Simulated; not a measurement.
# Zn3Cu4Au13: random occupations of a lattice

This session takes Zn3Cu4Au13 and sets out to place the elements on a lattice in several ways and compare the relaxed cells.

All numbers below are computed with an electronic-structure code (DFT PBEsol, scalar-relativistic, plane waves, PAW).

## Step 1: The system as given

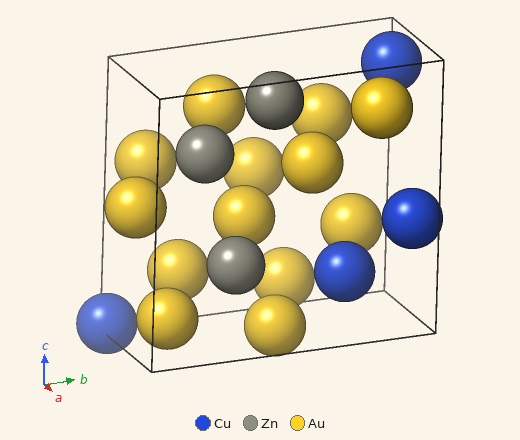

The starting structure, seen slightly off an axis (copper blue, zinc grey, gold amber). Each atom of the cell is drawn once.

The sites of an ideal bcc lattice, at a guessed lattice constant, take 13 Au, 4 Cu, 3 Zn (sublattices apart by semicolons), with a shake of 0.02 Å. Warren-Cowley parameters of the first shell (negative: unlike neighbours preferred): Au-Cu -0.11, Au-Zn +0.04, Cu-Zn +0.38. In a cell this small the draw can fall short of the order aimed at.

Its coordinates follow in the input file.

## Step 2: Relaxing on a coarse mesh

Cell and atoms move without symmetry, on a coarse mesh with loose thresholds.

File input.yaml:

```yaml
crystal:
  lattice:
    - [-4.79960934, 4.79960934, -1.59986978]
    - [-4.79960934, -1.59986978, 4.79960934]
    - [1.59986978, 4.79960934, 4.79960934]
  atoms:
    - { symbol: Cu, position: [0.9984131478, 0.9991346598, 0.003154734] }
    - { symbol: Cu, position: [0.7021813516, 0.7032716786, 0.2024736776] }
    - { symbol: Cu, position: [0.9015879245, 0.9000249714, 0.400015827] }
    - { symbol: Cu, position: [0.4060446503, 0.9021656884, 0.8960690689] }
    - { symbol: Zn, position: [0.8019459126, 0.2997240384, 0.2989299781] }
    - { symbol: Zn, position: [0.6965915139, 0.1980850327, 0.7039673781] }
    - { symbol: Zn, position: [0.8962878195, 0.402206521, 0.9025173381] }
    - { symbol: Au, position: [0.4996718284, 0.5004249227, 0.0025363562] }
    - { symbol: Au, position: [0.5960440573, 0.1011178256, 0.0997003963] }
    - { symbol: Au, position: [0.0990189525, 0.6004081428, 0.0989119964] }
    - { symbol: Au, position: [0.2012519513, 0.2075482433, 0.2002591163] }
    - { symbol: Au, position: [0.3014808138, 0.7969239753, 0.3004738954] }
    - { symbol: Au, position: [0.4018778201, 0.3979452177, 0.4022176961] }
    - { symbol: Au, position: [0.5003544567, 0.9952240263, 0.5067904473] }
    - { symbol: Au, position: [0.9991202066, 0.5016034601, 0.4998475164] }
    - { symbol: Au, position: [0.1000888427, 0.1001370445, 0.6000291081] }
    - { symbol: Au, position: [0.5948150272, 0.5976106041, 0.5998321783] }
    - { symbol: Au, position: [0.1970867454, 0.6986609705, 0.7001799464] }
    - { symbol: Au, position: [0.300984578, 0.29932465, 0.8050724091] }
    - { symbol: Au, position: [0.8013007304, 0.7997298555, 0.8040408758] }
  symmetry: { detect: false }
basis:
  ecutwfc: 420
kpoints:
  mp_grid: { grid: [2, 2, 2], shift: [0.5, 0.5, 0.5] }
hamiltonian:
  xc: pbesol
scf:
  occupations: { method: gaussian, width: 0.1 }
  lower_state_search: "off"
output:
  forces: true
  stress: true
  eigenvalues: true
relax:
  adjacent_minimum: "off"
  f_tol: 0.04
  max_steps: 50
  cell: { stress_tol: 0.3 }
```

Run with:

```
dft run input.yaml --threads 4 --pin off --max-ram 9216MiB --backend cpu --events-out ev --progress --plain --runs-dir out
```

Output, cut to the lines that bear on the results:

```text
Warning: RAYON_NUM_THREADS=4 ignored (pool sized by the plan → 4); use --threads N
[...]
Pseudopotentials: kind: paw
Pseudopotential: Cu, paw, valence charge 19, recommended cutoff 420 eV (normal), Cu.paw
Pseudopotential: Zn, paw, valence charge 12, recommended cutoff 420 eV (normal), Zn.paw
Pseudopotential: Au, paw, valence charge 19, recommended cutoff 420 eV (normal), Au.paw
Functional definition: PBEsol
[...]
Crystal: 20 atoms, lattice volume = 327.600 Å³
Basis set: ecut = 420 eV, 6399 PW (Γ), exchange–correlation on 96×96×96 points (8 copies of the dense FFT grid, shifted against one another)
Bands: 216, of which v1, the nominal top of the filled ones, is band 180 counted from 1 (179 counted from 0)
[...]
relax step   7: F+E_penalty+E_count = -205290.94107619 eV  Δ(F+E_penalty+E_count) = -1.769e-1 eV  max|allowed force component| = 3.139e-1 eV/Å  Δτ_max = 0.0713 Å  P = -1.834 GPa  Ω = 312.373 Å³  energy of the carried Pulay correction = +6.239e-3 eV  (7 SCF iters, dr2 threshold 2.00e-6 eV, accepted)
[...]
relax step   9: F+E_penalty+E_count = -205291.14002020 eV  Δ(F+E_penalty+E_count) = -5.403e-2 eV  max|allowed force component| = 5.803e-2 eV/Å  Δτ_max = 0.0665 Å  P = -0.534 GPa  Ω = 308.894 Å³  energy of the carried Pulay correction = +7.707e-3 eV  (7 SCF iters, dr2 threshold 2.00e-6 eV, accepted)
relax step  10: F+E_penalty+E_count = -205291.13499030 eV  Δ(F+E_penalty+E_count) = +5.030e-3 eV  max|allowed force component| = 3.218e-1 eV/Å  Δτ_max = 0.0854 Å  P = +0.319 GPa  Ω = 307.986 Å³  energy of the carried Pulay correction = +8.092e-3 eV  (7 SCF iters, dr2 threshold 2.00e-6 eV, [...]
```

## Step 3: More of the same log: elements placed on the bcc lattice with like neighbours

Output, continued, cut to the lines that bear on the results:

```text
relax step  11: F+E_penalty+E_count = -205291.20022393 eV  Δ(F+E_penalty+E_count) = -6.020e-2 eV  max|allowed force component| = 5.184e-2 eV/Å  Δτ_max = 0.0176 Å  P = -0.192 GPa  Ω = 308.719 Å³  energy of the carried Pulay correction = +7.781e-3 eV  (10 SCF iters, accepted)
[...]
  atom   5  Zn     0.00048034    -0.00364352     0.00176159
  atom   6  Zn    -0.00205398     0.00297617     0.00078949
  atom   7  Zn    -0.00167930     0.00025276     0.00248171
  atom   8  Au     0.00323435    -0.00050333    -0.00279775
[...]
--- Stress (GPa, compression-positive) ---
       -0.020066      -0.005536       0.055503
       -0.005536       0.001757      -0.021273
        0.055503      -0.021273      -0.035846
  P = ⅓ Tr σ = -0.0181 GPa (-0.181 kbar)
--- Band table (eV) ---
```

[end of part 1 of 4]

Wall times with 20 atoms in the input, where recorded: PBEsol single point (3 runs), 1.7 to 1.9 min each; PBEsol cell relaxation (2 runs), 3.1 to 5.1 min each. They ran on 4 threads of Intel Xeon 6975P-C (Granite Rapids). Each time covers all that its run computed. The hosts were shared, and the program was a development build.
